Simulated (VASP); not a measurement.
## Single-point calculation of ZnS

The run: single-point calculation of ZnS (2 atoms in the cell). Method and program: DFT, plane waves, PAW, settings varied from a PBE run (VASP 6.6.1).

The structure was built on a prototype by a generator. The geometry comes from this level: r2SCAN (a point of a series of strains).

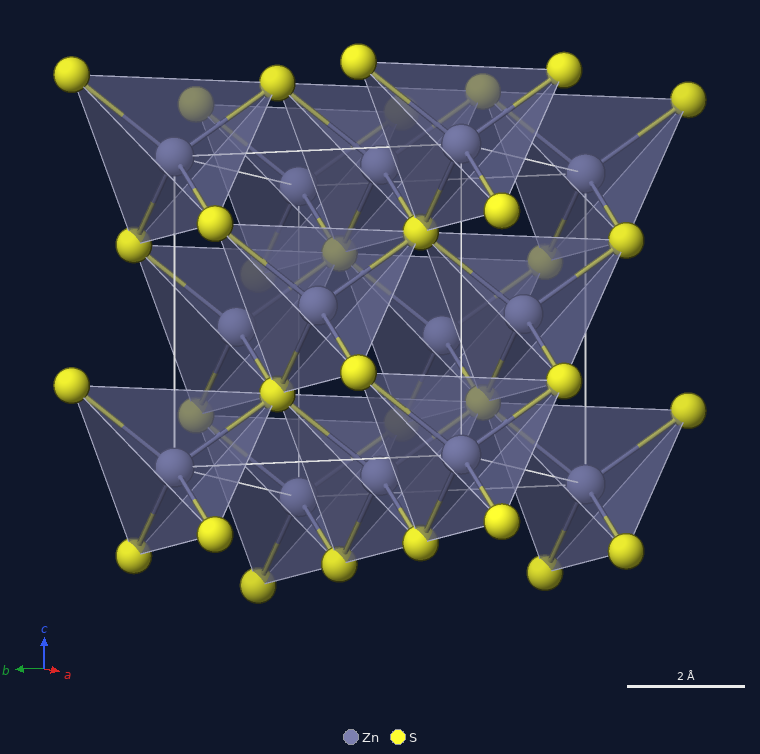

*The structure (polyhedral view of the cell 4 times as large as that of the calculation, set on its symmetry axes, seen at an oblique angle; polyhedra are completed across the faces of the cell).*

**INCAR**
```
ENCUT = 520.000000
EDIFF = 1.00e-07
GGA = PE
PREC = Accurate
IBRION = -1
ISIF = 2
NBANDS = 16
NELM = 120
NSW = 0
LASPH = .TRUE.
LCHARG = .FALSE.
LWAVE = .FALSE.
LREAL = .FALSE.
ISMEAR = 1
SIGMA = 0.2
LDAU = .TRUE.
LDAUTYPE = 2
LDAUL = 2 -1
LDAUU = 8.0 0
LDAUJ = 0 0
LMAXMIX = 4
```

**KPOINTS**
```
KPOINTS created by Atomic Simulation Environment
0
Gamma
8 8 8
0 0 0
```

**POSCAR**
```
Zn S
 1.0000000000000000
     0.0000000000000000    2.6940858315445904    2.6940858315445904
     2.6940858315445904    0.0000000000000000    2.6940858315445904
     2.6940858315445904    2.6940858315445904    0.0000000000000000
 Zn  S
   1   1
Cartesian
  0.0000000000000000  0.0000000000000000  0.0000000000000000
  1.3470429157722950  1.3470429157722950  1.3470429157722950
```

Hardware: 1 CPU thread, shared host.

Launch command:
```bash
mpirun -np 1 vasp_std
```

**OSZICAR**
```
N       E                     dE             d eps       ncg     rms          rms(c)
DAV:   1     0.925382304160E+02    0.92538E+02   -0.92345E+03   928   0.136E+03
DAV:   2    -0.138484754399E+00   -0.92677E+02   -0.87370E+02  1072   0.275E+02
DAV:   3    -0.666888643913E+01   -0.65304E+01   -0.65146E+01  1160   0.711E+01
DAV:   4    -0.673214559443E+01   -0.63259E-01   -0.63252E-01  1120   0.737E+00
DAV:   5    -0.673268082125E+01   -0.53523E-03   -0.53522E-03  1216   0.584E-01    0.857E+00
DAV:   6    -0.643809556140E+01    0.29459E+00   -0.47790E-01  1360   0.141E+01    0.624E+00
DAV:   7    -0.642604592795E+01    0.12050E-01   -0.17602E-01  1128   0.342E+00    0.241E+00
DAV:   8    -0.642926144331E+01   -0.32155E-02   -0.13680E-02  1040   0.967E-01    0.549E-01
DAV:   9    -0.642973995556E+01   -0.47851E-03   -0.10663E-03  1120   0.410E-01    0.133E-01
DAV:  10    -0.642977884205E+01   -0.38886E-04   -0.13005E-04  1016   0.137E-01    0.448E-02
DAV:  11    -0.642985754164E+01   -0.78700E-04   -0.95815E-05  1072   0.854E-02    0.265E-02
DAV:  12    -0.642985756212E+01   -0.20480E-07   -0.61018E-06  1208   0.462E-02    0.301E-03
DAV:  13    -0.642985828311E+01   -0.72099E-06   -0.12402E-06  1096   0.901E-03    0.976E-04
DAV:  14    -0.642985830123E+01   -0.18112E-07   -0.10723E-07   952   0.506E-03
   1 F= -.64298583E+01 E0= -.64302402E+01  d E =0.114581E-02
```

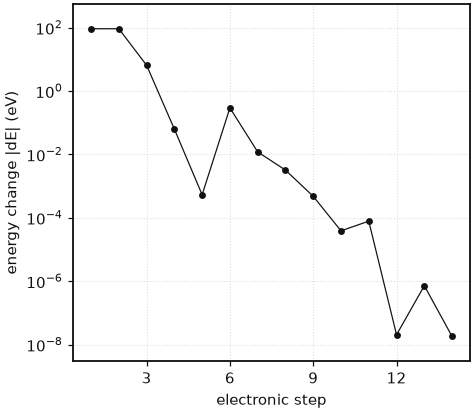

*Convergence of the self-consistent field: energy change |dE| against the electronic step.*

It takes 14 electronic steps. The density is held fixed in the first few steps, and dE rises again when its update begins.

**Parts of OUTCAR**
```
k-points           NKPTS =     29   k-points in BZ     NKDIM =     29   number of bands    NBANDS=     16

   NELECT =      18.0000    total number of electrons

   dimension x,y,z NGX =    28 NGY =   28 NGZ =   28
   dimension x,y,z NGXF=    56 NGYF=   56 NGZF=   56

  energy-cutoff  :      520.00
  volume of cell :       39.11
      direct lattice vectors                 reciprocal lattice vectors
     0.000000000  2.694085832  2.694085832    -0.185591711  0.185591711  0.185591711
     2.694085832  0.000000000  2.694085832     0.185591711 -0.185591711  0.185591711
     2.694085832  2.694085832  0.000000000     0.185591711  0.185591711 -0.185591711

 k-points in reciprocal lattice and weights: KPOINTS created by Atomic Simulation Env
   0.00000000  0.00000000  0.00000000       0.002
   0.12500000  0.00000000  0.00000000       0.016
   0.25000000  0.00000000  0.00000000       0.016
   0.37500000  0.00000000  0.00000000       0.016
   0.50000000  0.00000000  0.00000000       0.008
   0.12500000  0.12500000  0.00000000       0.012
   0.25000000  0.12500000  0.00000000       0.047
   0.37500000  0.12500000  0.00000000       0.047
   0.50000000  0.12500000  0.00000000       0.047
  -0.37500000  0.12500000  0.00000000       0.047
  -0.25000000  0.12500000  0.00000000       0.047
  -0.12500000  0.12500000  0.00000000       0.023
   0.25000000  0.25000000  0.00000000       0.012
   0.37500000  0.25000000  0.00000000       0.047
   0.50000000  0.25000000  0.00000000       0.047
  -0.37500000  0.25000000  0.00000000       0.047
  -0.25000000  0.25000000  0.00000000       0.023
   0.37500000  0.37500000  0.00000000       0.012
   0.50000000  0.37500000  0.00000000       0.047
  -0.37500000  0.37500000  0.00000000       0.023
   0.50000000  0.50000000  0.00000000       0.006
   0.37500000  0.25000000  0.12500000       0.047
   0.50000000  0.25000000  0.12500000       0.094
  -0.37500000  0.25000000  0.12500000       0.047
   0.50000000  0.37500000  0.12500000       0.047
  -0.37500000  0.37500000  0.12500000       0.094
  -0.25000000  0.37500000  0.12500000       0.047
  -0.37500000  0.50000000  0.12500000       0.023
  -0.25000000  0.50000000  0.25000000       0.012

 E-fermi :   1.8070

 k-point     1 :       0.0000    0.0000    0.0000
  band No.  band energies     occupation
      1     -10.9924      2.00000
      2      -7.4316      2.00000
      3      -7.4316      2.00000
      4      -7.4316      2.00000
      5      -7.0106      2.00000
      6      -7.0106      2.00000
      7       1.7460      1.49048
      8       1.7460      1.49048
      9       1.7460      1.49047
     10       4.4164     -0.00000
     11       8.6632      0.00000
     12       8.6632      0.00000
     13       8.6632      0.00000
     14      13.2525      0.00000
     15      13.2525      0.00000
     16      14.1502      0.00000

 k-point     2 :       0.1250    0.0000    0.0000
  band No.  band energies     occupation
      1     -10.8938      2.00000
      2      -7.4167      2.00000
      3      -7.4167      2.00000
      4      -7.3877      2.00000
      5      -7.0118      2.00000
      6      -7.0118      2.00000
      7       0.6927      2.00000
      8       1.6253      2.02573
      9       1.6253      2.02573
     10       5.2107     -0.00000
     11       8.5188      0.00000
     12       8.9028      0.00000
     13       8.9028      0.00000
     14      12.7183      0.00000
     15      12.7183      0.00000
     16      14.8962      0.00000

 k-point     3 :       0.2500    0.0000    0.0000
  band No.  band energies     occupation
      1     -10.6502      2.00000
      2      -7.3832      2.00000
      3      -7.3832      2.00000
      4      -7.2256      2.00000
      5      -7.0118      2.00000
      6      -7.0118      2.00000
      7      -1.0158      2.00000
      8       1.3613      2.00713
      9       1.3613      2.00713
     10       5.7594     -0.00000
     11       9.1053      0.00000
     12       9.1957      0.00000
     13       9.1957      0.00000
     14      12.6003      0.00000
     15      12.6003      0.00000
     16      14.2342      0.00000

 k-point     4 :       0.3750    0.0000    0.0000
  band No.  band energies     occupation
      1     -10.4025      2.00000
      2      -7.3539      2.00000
      3      -7.3538      2.00000
      4      -7.0067      2.00000
      5      -7.0067      2.00000
      6      -6.9219      2.00000
      7      -2.4817      2.00000
      8       1.1272      2.00002
      9       1.1272      2.00002
     10       5.6257     -0.00000
     11       9.0665      0.00000
     12       9.0665      0.00000
     13      10.3931      0.00000
     14      13.8355      0.00000
     15      13.8355      0.00000
     16      13.9382      0.00000

 k-point     5 :       0.5000    0.0000    0.0000
  band No.  band energies     occupation
      1     -10.3006      2.00000
      2      -7.3432      2.00000
      3      -7.3432      2.00000
      4      -7.0028      2.00000
      5      -7.0028      2.00000
      6      -6.7114      2.00000
      7      -3.1179      2.00000
      8       1.0371      2.00000
      9       1.0371      2.00000
     10       5.5245     -0.00000
     11       8.9448      0.00000
     12       8.9448      0.00000
     13      10.9312      0.00000
     14      14.3841      0.00000
     15      15.3211      0.00000
     16      15.3211      0.00000

 [... the levels of 23 k-points are left out ...]

 k-point    29 :      -0.2500    0.5000    0.2500
  band No.  band energies     occupation
      1     -10.0992      2.00000
      2      -7.2817      2.00000
      3      -7.2451      2.00000
      4      -7.0810      2.00000
      5      -7.0009      2.00000
      6      -6.4408      2.00000
      7      -2.4560      2.00000
      8      -0.8662      2.00000
      9      -0.6168      2.00000
     10       7.5329      0.00000
     11       8.2724      0.00000
     12      10.0291      0.00000
     13      10.0975      0.00000
     14      14.5752      0.00000
     15      15.7924      0.00000
     16      16.6526      0.00000

  Total       -0.2435119     -0.2435119     -0.2435119     -0.0000000     -0.0000000     -0.0000000
  in kB       -9.9762313     -9.9762313     -9.9762313     -0.0000000     -0.0000000     -0.0000000
  external PRESSURE =      -9.9762313 kB  Pullay stress =       0.0000000 kB

 POSITION                                       TOTAL-FORCE (eV/Angst)
 -----------------------------------------------------------------------------------
      0.00000      0.00000      0.00000         0.000000      0.000000      0.000000
      1.34704      1.34704      1.34704        -0.000000     -0.000000     -0.000000
 -----------------------------------------------------------------------------------
    total drift:                                0.000001      0.000001      0.000001

  FREE ENERGIE OF THE ION-ELECTRON SYSTEM (eV)
  ---------------------------------------------------
  free  energy   TOTEN  =        -6.4298583012 eV

  energy  without entropy=       -6.4310041121  energy(sigma->0) =       -6.43024024
```

**Results in brief**

```json
{"quantity": "outcome", "value": "converged"}
{"quantity": "space group (tolerance 0.01 Å)", "value": "F-43m (216)"}
{"quantity": "electrons treated", "value": "18"}
{"quantity": "free energy", "value": "−6.4299 eV"}
{"quantity": "Fermi energy", "value": "1.807 eV"}
{"quantity": "band gap", "value": "2.67 eV"}
{"quantity": "pressure", "value": "−1.00 GPa"}
{"quantity": "largest force (length of the vector)", "value": "under 0.001 eV/Å"}
{"quantity": "wall time", "value": "15 s"}
{"quantity": "peak memory", "value": "0.16 GiB"}
```

**Remarks**

Settings chosen away from the usual ones: ISMEAR = 1; SIGMA = 0.2; LDAU = .TRUE.; LDAUTYPE = 2; LDAUL = 2 -1; LDAUU = 8.0 0; LDAUJ = 0 0; LMAXMIX = 4. These settings are looser than, or depart from, a standard set-up, so the numbers are not reference values for this system.

Hardware: one MPI rank of Intel Xeon Platinum 8488C. The machine was shared with other jobs.
